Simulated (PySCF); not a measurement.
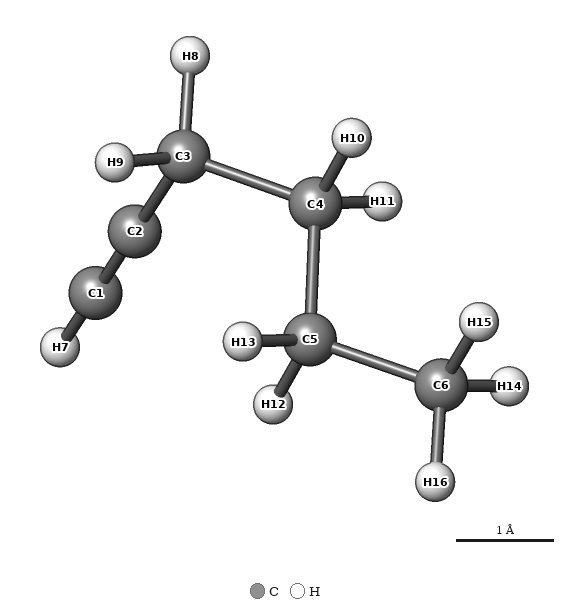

**Figure 1.** The structure as given in the input (ball-and-stick view, seen at a tilt; atoms are numbered from 1 in the order of the input).

## Run report: C$_{6}$H$_{10}$, single-point calculation

C$_{6}$H$_{10}$ (1-Hexyne), SMILES C#CCCCC, computed with M06-2X/6-31G*, RKS (PySCF 2.14.0).

The geometry comes from this level: GFN2-xTB.

### Input (job.py)
```python
from pyscf import gto, dft

molecule = gto.M(
    atom='''
C        2.635520       0.572760      -1.470670
C        2.060730      -0.098820      -0.664240
C        1.358430      -0.919090       0.301860
C       -0.162050      -0.833620       0.129200
C       -0.693650       0.568000       0.415480
C       -2.206440       0.642580       0.250090
H        3.145770       1.168150      -2.166570
H        1.685520      -1.956400       0.181160
H        1.634230      -0.590100       1.308530
H       -0.633700      -1.547180       0.809530
H       -0.424990      -1.119180      -0.892120
H       -0.214220       1.276340      -0.263760
H       -0.426750       0.854490       1.435990
H       -2.492470       0.385910      -0.767610
H       -2.700170      -0.050230       0.928790
H       -2.565760       1.646400       0.464340
''',
    max_memory=1860,
    verbose=3,
    basis='6-31g*',
)

ks = dft.RKS(molecule, xc='m06-2x')
ks.conv_tol = 1e-10
ks.grids.level = 5
ks.kernel()
if not ks.converged:
    ks = ks.newton().run(ks.mo_coeff, ks.mo_occ)

energy = ks.e_tot
print('Final energy', energy)
```

Run on 1 thread of Intel Xeon @ 2.70GHz, 189 GiB of memory available, shared host.

Command:
```bash
OMP_NUM_THREADS=1 python job.py
```

### What the program printed
```
converged SCF energy = -234.466169841172
Final energy -234.46616984117173
```

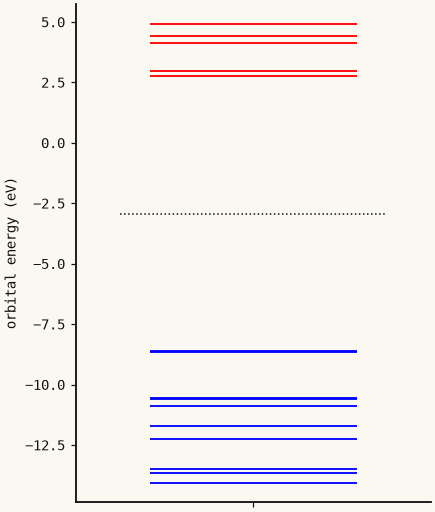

**Figure 2.** Orbital energies near the frontier; the dotted line parts filled from empty levels, and levels within 0.02 eV of each other stand side by side. Highest filled −8.62 eV, lowest empty 2.75 eV, 11.37 eV apart.

### Key numbers

| quantity | value |
| --- | --- |
| outcome | converged |
| total energy | −234.466170 hartree |
| basis functions | 104 |
| HOMO | −8.62 eV |
| LUMO | 2.75 eV |
| dipole moment | 0.58 D |
| wall time | 75 s |
| peak memory | 0.61 GiB |
